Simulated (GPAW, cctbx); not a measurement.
# Ca3PbS3O: deformation density and structure factors from DFT

Question: by how much does bonding change the X-ray structure factors of Ca3PbS3O, how firmly does DFT give the change, and what does a routine refinement make of it?

The start was made by putting kin elements into a known structure type; the compound need not exist, or be stable, in this form. All numbers below are calculated.

## Step 1: Relax the structure

The density hangs on the geometry, so cell and atoms are relaxed first, with the symmetry held. The cutoff is set higher than for the density because stress converges slowly with plane waves.

Settings: GPAW 26.7.0, PBE, 900 eV, 4×3×2 k-points (along the axes of the calculation cell), Fermi–Dirac width 0.05 eV, BFGS to 0.03 eV/Å.

```text
cell
1.0
     3.973000000    0.000000000    0.000000000
     0.000000000    5.754000000    0.000000000
     0.000000000    0.000000000    8.028000000
Pb Ca S O
1 3 3 1
Direct
0.000000000 0.000000000 0.000000000
0.500000000 0.500000000 0.764700000
0.000000000 0.000000000 0.500000000
0.500000000 0.500000000 0.235300000
0.500000000 0.000000000 0.216100000
0.500000000 0.000000000 0.783900000
0.000000000 0.500000000 0.500000000
0.000000000 0.500000000 0.000000000
```

```console
$ OMP_NUM_THREADS=1 mpirun -n 4 gpaw python run.py > gpaw.log
```

```text
BFGS:    0      -40.482650        3.333859
BFGS:    1      -40.810599        2.817341
BFGS:    2      -41.496139        1.294983
BFGS:    3      -41.692230        0.397986
...
BFGS:   14      -41.738476        0.037759
BFGS:   15      -41.738554        0.034338
BFGS:   16      -41.738708        0.026837
cell  3.9539 5.5841 8.0383  90.00 90.00 90.00
volume 177.477 A^3, largest force 0.024 eV/A, largest stress 0.19 GPa
```

After 16 steps the volume has changed by -3.3 % and the energy by -1.256 eV; the largest stress left is 0.19 GPa. It took 6.4 min on 4 cores of Arm Neoverse V2 (shared host), peak memory 1.9 GiB.

Relaxed structure: Pmmm (no. 47), a = 3.9539 Å, b = 5.5841 Å, c = 8.0383 Å, α = 90.00°, β = 90.00°, γ = 90.00°.

| atom | mult. | x | y | z |
| --- | --- | --- | --- | --- |
| Pb1 | 1 | 0 | 0 | 0 |
| Ca1 | 2 | 1/2 | 1/2 | 0.7764 |
| Ca2 | 1 | 0 | 0 | 1/2 |
| S1 | 2 | 1/2 | 0 | 0.2585 |
| S2 | 1 | 0 | 1/2 | 1/2 |
| O1 | 1 | 0 | 1/2 | 0 |

## Step 2: The all-electron density

X-rays see the whole electron density, so the PAW density is rebuilt with its core regions. Subtracting spherical free atoms from the same code cancels the cores and leaves the deformation density Δρ, the part due to bonding.

Settings: PBE, 550 eV, 5×4×3 k-points (along the axes of the calculation cell), Fermi–Dirac width 0.05 eV; primitive cell of 8 atoms.

```console
$ OMP_NUM_THREADS=1 mpirun -n 4 gpaw python run.py > gpaw.log
```

```text
|iter:   1|       0s |  -43.808816 | +0.28 |       |
|iter:   2|       2s |  -43.271676 | -0.71 | -1.07 |
|iter:   3|       3s |  -41.442259 | -0.68 | -1.12 |
...
|iter:  12|      16s |  -41.505645c| -6.58 | -5.26c|
|iter:  13|      18s |  -41.505646c| -7.14 | -5.61c|
|iter:  14|      19s |  -41.505646c| -7.52c| -5.94c|
```

```text
grid (48, 64, 90)  electrons 198.000  moved by bonding 2.021 e
deformation density beyond 0.5 A of the nuclei: max 0.164, min -0.041 e/A^3
atom        x       y       z   Voronoi charge  moment
Pb1    0.0000  0.0000  0.0000      0.468       0.00
Ca2    0.5000  0.5000  0.7764      0.280       0.00
Ca3    0.0000  0.0000  0.5000      0.198       0.00
Ca4    0.5000  0.5000  0.2236      0.280       0.00
S 5    0.5000  0.0000  0.2585     -0.271       0.00
S 6    0.5000  0.0000  0.7415     -0.271       0.00
S 7    0.0000  0.5000  0.5000     -0.296       0.00
O 8    0.0000  0.5000  0.0000     -0.388       0.00
mean inner potential of superposed free atoms 15.841 V
total magnetic moment 0.000 muB
```

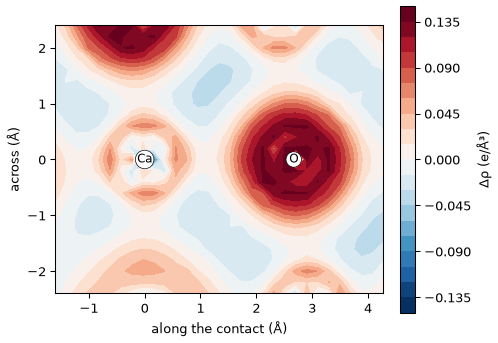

Deformation density in a plane through the shortest contact of the Ca atom at the origin; red gains electrons, blue loses them.

O gains most (-0.39 e) and Pb loses most (+0.47 e), in averages over each element's sites; O is the most electronegative element, but the order of the others doesn't follow electronegativity. Such charges fall far short of formal ones, since overlapping free atoms already put density on their neighbours. Along the shortest contact from the Ca atom at the map's origin, Ca–O at 2.67 Å, Δρ is +0.02 e/Å³ at the midpoint and highest, +0.15, 2.10 Å from Ca (points within 0.5 Å of a nucleus left out): little piles up between the atoms, as in an ionic contact (the run has a band gap). At the midpoints of other shortest contacts it is +0.03 (Ca–S, 2.77 Å), -0.01 (Pb–O, 2.79 Å) and +0.02 (Pb–S, 2.87 Å) e/Å³. Point values carry grid noise of about 0.01 e/Å³. The run needed 14 iterations, 26 s.

## Step 3: Structure factors

The Fourier components of Δρ, added to those of the free atoms, give the static X-ray structure factors; the Mott–Bethe relation turns them into the Fourier components V of the potential that fast electrons feel.

```text
static structure factors of the conventional cell: F in electrons, V (Mott-Bethe) in volts
   h  k  l      d  |F| table  |F| free   |F| DFT   change   |V| free  |V| DFT  change %
   0  0  1  8.0383    58.458    58.348    58.154   -0.194     0.928    1.252     34.9
   0  1  0  5.5841    67.774    67.656    67.421   -0.235     1.888    2.077     10.0
   0  1  1  4.5861    59.569    59.456    59.151   -0.305     1.205    1.371     13.7
   0  0  2  4.0191    54.647    54.503    54.543    0.041     0.779    0.762     -2.2
   1  0  0  3.9539    52.624    52.477    52.513    0.037     0.615    0.600     -2.4
   1  0  1  3.5479    48.224    48.085    48.070   -0.015     0.329    0.333      1.5
   0  1  2  3.2621    74.833    74.831    73.975   -0.856     2.518    2.754      9.3
   1  1  0  3.2269    76.300    76.297    75.467   -0.830     2.609    2.833      8.6
   1  1  1  2.9946    69.212    69.221    68.985   -0.236     2.108    2.163      2.6
   1  0  2  2.8186   155.657   155.645   156.843    1.197     8.204    7.958     -3.0
   0  2  0  2.7921   156.966   156.956   158.062    1.107     8.263    8.041     -2.7
   0  0  3  2.6794    39.967    39.876    39.925    0.048     0.021    0.012    -42.3
   0  2  1  2.6375    53.809    53.715    53.930    0.215     0.932    0.894     -4.2
   1  1  2  2.5162    62.241    62.267    62.098   -0.169     1.592    1.620      1.7
```

The largest X-ray change is +1.20 e on 102, 0.8 % of |F|. For electrons V goes as (Z − F)/g², so a change of F counts against Z − F, which is small at low angle and wherever the atoms' terms cancel: |V| of 001 moves by +34.9 % (0.93 to 1.25 V) against -0.3 % in |F|. The tabulated Hartree–Fock atoms differ from the free DFT atoms by up to 0.15 e, so the choice of reference atom matters too.

## Step 4: How cheap can the run be?

Cutoff and k-mesh: one is changed at a time, to find what the result needs.

| run | ΔF 102 (e) | ΔF 020 (e) | ΔF 012 (e) | q(O) (e) | moved (e) | time |
| --- | --- | --- | --- | --- | --- | --- |
| 550 eV 5×4×3 | +1.197 | +1.107 | -0.856 | -0.388 | 2.021 | 26 s |
| 250 eV 5×4×3 | +1.034 | +0.934 | -0.752 | -0.359 | 2.210 | 10 s |
| 350 eV 5×4×3 | +1.160 | +1.067 | -0.831 | -0.379 | 2.064 | 15 s |
| 750 eV 5×4×3 | +1.198 | +1.108 | -0.857 | -0.391 | 2.027 | 38 s |
| 550 eV 2×2×1 | +1.271 | +1.171 | -0.892 | -0.417 | 2.105 | 11 s |
| 550 eV 3×2×2 | +1.201 | +1.148 | -0.878 | -0.403 | 2.045 | 15 s |

Within 0.02 e of the base on all three: 750 eV 5×4×3. The largest error, 0.173 e, comes with 250 eV 5×4×3. Times are from shared hosts.

## Step 5: Refining ordinary atoms against data with bonding

Routine crystallography fits spherical atoms. To see the bias, intensities are simulated from tabulated atoms plus the DFT change ΔF, so that bonding alone can misfit (11628 reflections of the full sphere, merged to the counts below, to 0.4 Å, 0.5 % proportional noise plus counting noise, assumed isotropic U as listed, Δρ smeared by the mean U) and refined with cctbx over different ranges.

```csv
range,data,R1,GooF,U Pb1 (true 0.0029),U Ca1 (true 0.0049),U Ca2 (true 0.0049),U S1 (true 0.0053),largest shift (Å),"Δρ max, min (e/Å³)"
all data,1705,0.0039,1.01,0.0029,0.0049,0.0049,0.0053,0.0002,"0.44, -0.38"
"low resolution, d > 0.84",217,0.0025,1.13,0.0029,0.0050,0.0050,0.0052,0.0001,"0.14, -0.14"
"high order, d < 0.75",1412,0.0044,0.99,0.0029,0.0049,0.0049,0.0053,0.0002,"0.44, -0.33"
"occupancies free, d > 0.7",352,0.0028,1.10,0.0029,0.0049,0.0050,0.0054,0.0002,"0.21, -0.18"
```

With all data GooF is 1.01, so at this noise the bonding hardly shows; the top residual peak lies 1.22 Å from S and 2.35 Å from Ca. No U is off by more than 3 s.u. at low resolution. With Pb1 held at 1 and the scale free, the other occupancies refine to Ca1 0.998(0.002), Ca2 1.000(0.002), S1 1.002(0.002) and S2 1.002(0.003), within three s.u. of full.

## Step 6: Answer

Bonding moves 2.02 e in the primitive cell of Ca3PbS3O and changes the structure factors of the conventional cell in the table above by at most 1.20 e (102, 0.8 %), and among reflections above 2 % of the strongest by up to 1.1 % (012). The shortest bond, Ca–O, has Δρ = +0.02 e/Å³ at its midpoint, which with the charge transfer marks a mainly ionic contact. Within 0.02 e of the base on all three: 750 eV 5×4×3. The largest error, 0.173 e, comes with 250 eV 5×4×3. With all data GooF is 1.01, so at this noise the bonding hardly shows. Limits: static density, frozen cores, no spin–orbit coupling.

[Outputs are excerpts: Python notices, other lines and further rows are left out; steps that failed or that the build refused (PBEsol, TPSS) are not shown.]

[Logs are printed without paths, hosts, clocks, repeated set-up lines and the standing remarks that a program may print on its own settings, such as how far it seeks lower states.]
